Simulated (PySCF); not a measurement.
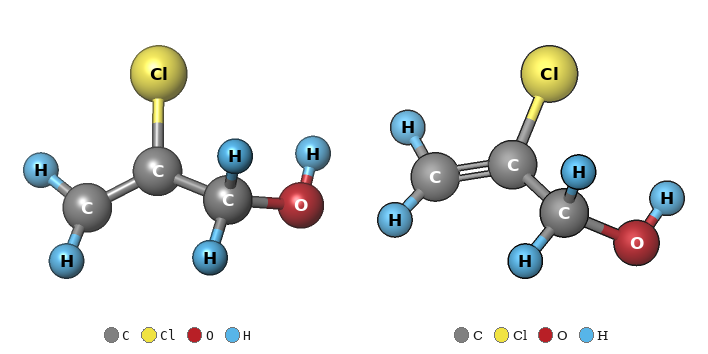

Two views of one molecule.

Geometry: a distorted geometry made from a computed GFN2-xTB structure, not a minimum.

Describe the molecule.

The molecule is C3H5ClO. Its SMILES string is `C=C(Cl)CO`. It has no ring. Among its groups: alcohol, alkene, C–Cl bond. Coordination: 2 C trigonal planar; 1 C tetrahedral; 1 O bent.

Run time: the PBE0/pcSseg-1 NMR shielding run behind this (10 atoms in its input) took 10 s on one thread of AMD EPYC 7R43, with a peak memory of 0.52 GiB. The host was shared with other jobs, which can slow a run.
